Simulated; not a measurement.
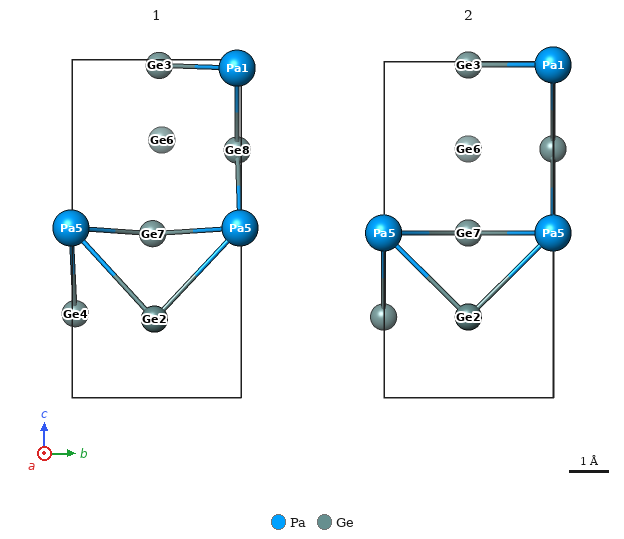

Two geometries of a crystal of PaGe3 (built on the AuCu3 type) (coarse preliminary run), drawn at one scale. One is the start of a relaxation, the other its converged end. Style: ball-and-stick. Shown: the cell of the calculation, along the a axis.

These are results of an electronic-structure code, DFT PBE+U, scalar-relativistic, plane waves, PAW, not measurements. (plane-wave cutoff 420 eV; k-point mesh 5 × 5 × 3; occupations gaussian; smearing width 0.05 eV; U Pa 3.0 eV; collinear spin; cell relaxed at fixed volume; force threshold 0.02 eV/Å; at most 80 steps)

Question: Which of the two is the end point?

Answer: Structure 2 is the relaxed one. Case: atoms moved at random (sigma 0.1 Å), then relaxed at fixed volume. Ge6 moves most relative to the cell: 0.29 Å roughly along [−2 −2 −1]. Largest moves by element: Ge 0.29 Å, Pa 0.20 Å. The drawn cell changes at constant volume: a 4.370 → 4.386 Å (+0.3 %), b 4.370 → 4.380 Å (+0.2 %), c 8.741 → 8.690 Å (−0.6 %). Near-neighbour distances that change, for instance: Pa1–Ge6 2.706 → 3.086 Å, Pa1–Ge3 2.825 → 3.100 Å, Pa1–Ge3 (another image) 3.358 → 3.100 Å, Pa5–Ge8 2.867 → 3.087 Å. Bond angles that change, for instance: Pa1–Ge6–Pa5 165.0° → 180.0°, Pa1–Ge6–Pa5 169.3° → 180.0°, Pa1–Ge3–Pa1 169.8° → 180.0°. The space group (tolerance 0.01 Å) goes from P1 (No. 1) to P4/mmm (No. 123). Over 3 accepted moves (4 points after the start) the energy falls by 99.5 meV per atom. The largest force component goes from 2.1 to 0.0032 eV/Å. The pressure goes from 1.11 to −1.25 GPa. At 1 point the geometry stayed and the basis and grid were re-selected for the new cell (energy shift of less than 0.05 meV per atom at most each time).

Time and hardware: the PBE+U fixed-volume relaxation behind this (8 atoms in its input) needed 16 min on 2 threads (processor not recorded). The program was a development build.
